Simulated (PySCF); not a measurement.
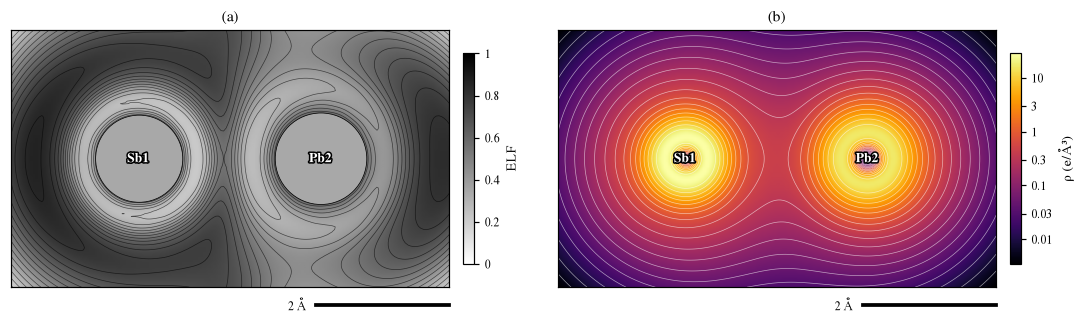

Figure. SbPb (doublet). (a) ELF; (b) electron density on a plane that holds the molecular axis. Grey discs cover the atomic cores in the ELF map.

Core potentials replace the inner electrons of Sb and Pb.

The calculation used PBE0/cc-pVDZ(-PP), non-relativistic Hamiltonian with scalar-relativistic core potentials where named, at a bond length of 2.727 Å in PySCF 2.14.0.

```yaml
atoms:
  - { symbol: Sb, position_ang: [0.0000, 0.0000, -1.7245] }
  - { symbol: Pb, position_ang: [0.0000, 0.0000, 1.0025] }
```

**Describe what can be read from this map.**

- Atoms in the plane: Sb and Pb.
- Sb–Pb (2.73 Å): ρ is about 0.45 e/Å³ halfway; the ELF reaches about 0.55 near the midpoint.
- The ELF also peaks beside Sb1, away from the bonds: non-bonding electrons, paired or unpaired.
